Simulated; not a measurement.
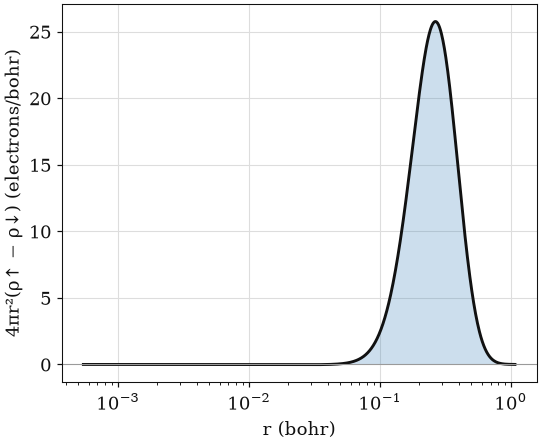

The U³⁹⁺ ion in the configuration [Kr] 4d10 4f7 (high spin). Computed with the in-house radial solver: scalar-relativistic Kohn-Sham, r2SCAN, spin-polarised, spherical densities, finite nucleus.

```
Z 92
configuration [Kr] 4d10 4f7
relativity scalar-relativistic
functional r2scan,r2scan
spin polarised
nucleus finite rms 5.8571 fm
c 137.035999084
```

The plot shows the radial spin density.

Describe it and give its main numbers.

The curve integrates to 7 unpaired electrons, held by 4f (+7). Its largest value, 25.8 electrons/bohr, lies near r = 0.27 bohr. Regions of the opposite sign are negligible.

Timing: the run behind this took 0.17 s on one thread (processor not recorded).
